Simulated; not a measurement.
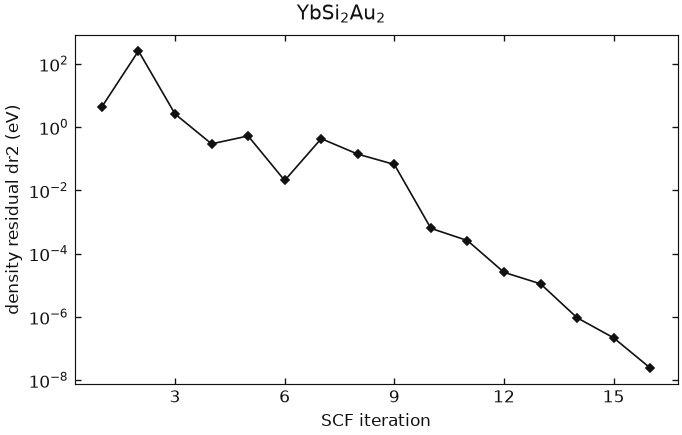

The plot shows the SCF iterations of a calculation: density residual dr2. The starting density is a sum of atomic densities corrected by a trained network.

YbSi$_{2}$Au$_{2}$ (25 atoms in the cell), run with an electronic-structure code.

```
crystal:
  lattice:
    - [-6.4262588927, -2.1420862976, -5.0332380972]
    - [2.1420862976, -6.4262588927, 5.0332380972]
    - [-2.1420862976, 6.4262588927, 5.0332380972]
  atoms:
    - { symbol: Yb, position: [0.8, 0.6, 0.2] }
    - { symbol: Yb, position: [0.6, 0.2, 0.4] }
    - { symbol: Yb, position: [0.4, 0.8, 0.6] }
    - { symbol: Yb, position: [1.0, 0.0, 0.0] }
    - { symbol: Yb, position: [0.2, 0.4, 0.8] }
    - { symbol: Au, position: [0.7, 0.65, 0.55] }
    - { symbol: Au, position: [0.5, 0.25, 0.75] }
    - { symbol: Au, position: [0.3, 0.85, 0.95] }
    - { symbol: Au, position: [0.9, 0.05, 0.35] }
    - { symbol: Au, position: [0.1, 0.45, 0.15] }
    - { symbol: Au, position: [0.5, 0.75, 0.25] }
    - { symbol: Au, position: [0.3, 0.35, 0.45] }
    - { symbol: Au, position: [0.1, 0.95, 0.65] }
    - { symbol: Au, position: [0.7, 0.15, 0.05] }
    - { symbol: Au, position: [0.9, 0.55, 0.85] }
    - { symbol: Si, position: [0.4, 0.1865552735, 0.9865552735] }
    - { symbol: Si, position: [0.2, 0.7865552735, 0.1865552735] }
    - { symbol: Si, position: [0.0, 0.3865552735, 0.3865552735] }
    - { symbol: Si, position: [0.6, 0.5865552735, 0.7865552735] }
    - { symbol: Si, position: [0.8, 0.9865552735, 0.5865552735] }
    - { symbol: Si, position: [0.4, 0.4134447265, 0.2134447265] }
    - { symbol: Si, position: [0.2, 0.0134447265, 0.4134447265] }
    - { symbol: Si, position: [0.0, 0.6134447265, 0.6134447265] }
    - { symbol: Si, position: [0.6, 0.8134447265, 0.0134447265] }
    - { symbol: Si, position: [0.8, 0.2134447265, 0.8134447265] }
basis:
  ecutwfc: 500
  xc_grid: 3
kpoints:
  mp_grid: { grid: [3, 3, 3], shift: [0.5, 0.5, 0.5] }
hamiltonian:
  xc: r2scan
scf:
  occupations: { method: gaussian, width: 0.05 }
output:
  forces: true
  eigenvalues: true
  stress: true
```

Run as:
```bash
dft run input.yaml --threads 8 --pin off --max-ram 14336MiB --backend cpu --events-out ev --progress --plain --runs-dir out
```

**Did the calculation converge?**

Converged, in 16 iterations. The residual falls unevenly and jumps up by a factor of two or more twice on the way down, most sharply at step 2 (by a factor of about 60).

Time and hardware: the run behind this (25 atoms in its input) took 24 s (wall time) on 8 threads of Arm Neoverse V1, with a peak memory of 3.7 GiB. The host was shared, so the time is rough. The program was a development build.
